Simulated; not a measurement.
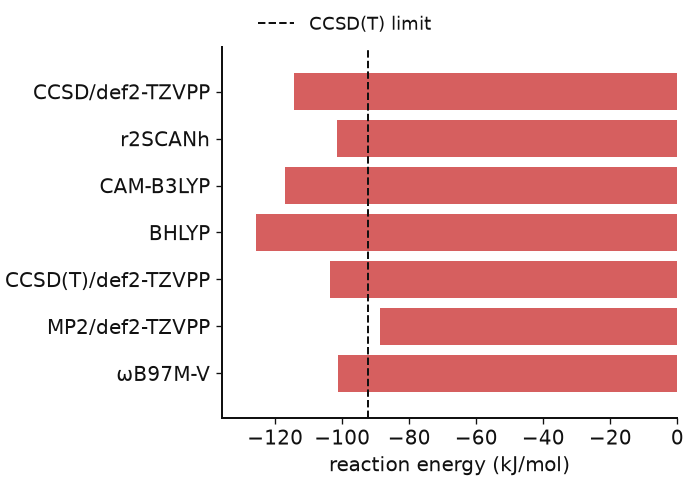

Electronic reaction energy of CBrClFI (FC(Cl)(Br)I) + H₂ ([H][H]) → CHBrClF (FC(Cl)Br) + HI (I) (SMILES in brackets) at several levels (functionals in def2-TZVPP unless a basis is named), isolated molecules at PBE0-D4 triple-zeta geometries, minima by their frequencies, no zero-point or thermal terms. The line is frozen-core CCSD(T) at the basis limit (MP2 extrapolated from triple and quadruple zeta, plus CCSD(T) less MP2 in a smaller set). No dispersion term is added to r2SCANh, CAM-B3LYP and BHLYP. The distance of CCSD/def2-TZVPP, CCSD(T)/def2-TZVPP and MP2/def2-TZVPP to the limit includes basis error. Core potentials past Kr. The limit lies 11.4 kJ/mol from CCSD(T)/def2-TZVPP, so the line itself is uncertain by a part of that.

> Which level comes closest to the line (CCSD(T) limit), and which misses most?

Closest MP2/def2-TZVPP (−88.7 kJ/mol), against −92.3 kJ/mol; farthest BHLYP (−125.8 kJ/mol).

> What do zero-point energy and temperature add?

Zero-point change 17.5 kJ/mol; at 298.15 K and 1 bar the CCSD(T) limit plus thermal terms gives an enthalpy of reaction of −78.9 and a free energy of −87.6 kJ/mol (harmonic PBE0-D4 modes, ideal gas).

Known limits of this run: no scalar relativity up to krypton; outer-core shells are correlated without core-valence functions, which makes the correlated values less sure; spin-orbit coupling is left out, and with I it can shift these values.
